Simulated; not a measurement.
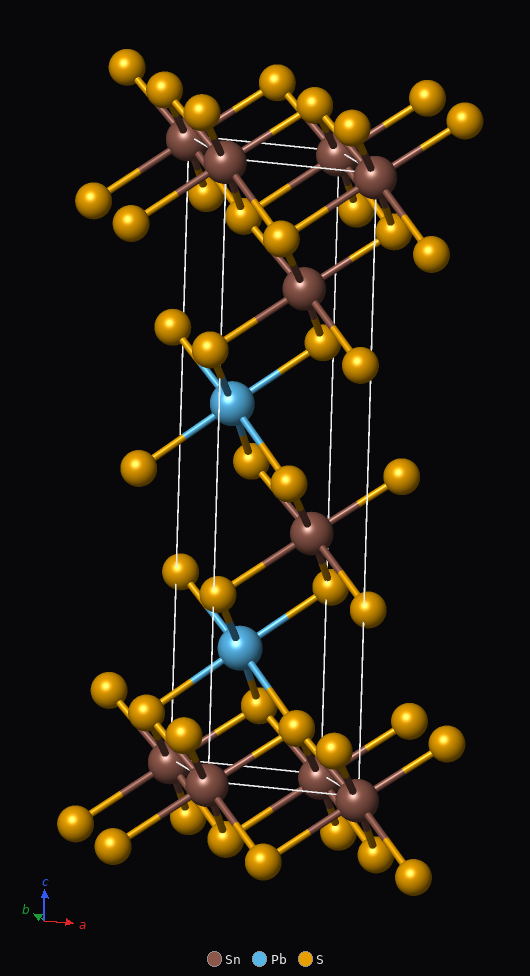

Drawn in the ball-and-stick manner and seen slightly off an axis. The cell (the run's own, in a reduced setting) is drawn as a box. Some atoms of the next cells are drawn as well.

```
CELL_PARAMETERS angstrom
0.00000 -4.17757 0.00000
-3.65566 2.08879 -0.01055
2.38128 0.00000 -17.05518
ATOMIC_POSITIONS crystal
Sn 0.98474 0.96948 0.99455
Sn 0.58566 0.17132 0.79871
Sn 0.78149 0.56299 0.39661
Pb 0.17549 0.35097 0.59773
Pb 0.37506 0.75013 0.19572
S 0.25806 0.51611 0.89444
S 0.85859 0.71718 0.69918
S 0.45626 0.91252 0.49185
S 0.05802 0.11605 0.29708
S 0.65584 0.31168 0.08973
```

Setup: DFT PBE, scalar-relativistic, plane waves, PAW; a kinetic-energy cutoff of 420 eV, k-points about 0.18 Å⁻¹ apart, Gaussian smearing of 0.01 eV, no spin polarisation.

Q: How charged are the atoms, by the Bader scheme?

A: Sn +1.02 e; Pb +0.97 e; S -1.00 e.

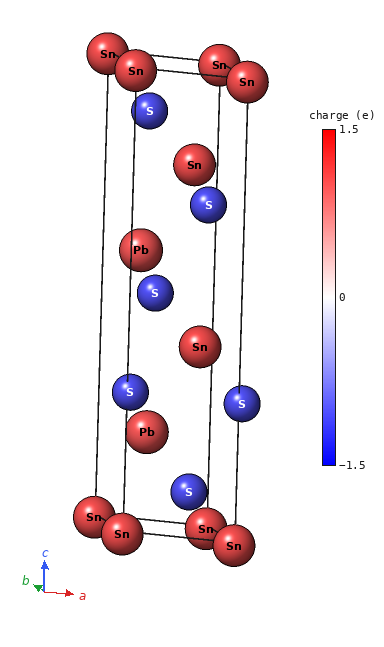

The atoms coloured by those charges.

Origin of the cell: a structure type filled with these elements by a generator (whether the compound takes this form wasn't checked). Earlier steps of the study, as a rule a relaxation of our own, may have changed the cell and positions, so they can lie some per cent off the listed ones. It was the input of a calculation with the program.

Time and hardware: the PBE single point behind this (10 atoms in its input) took 4 min (wall time) on 4 threads of Intel Xeon at 2.5 GHz (Skylake/Cascade Lake), with a peak memory of 2 GiB. Command: `dft run input.yaml --threads 4 --pin off --max-ram 8192MiB --backend cpu --events-out ev --progress --plain --runs-dir out`. The host was shared, and the program was a development build.
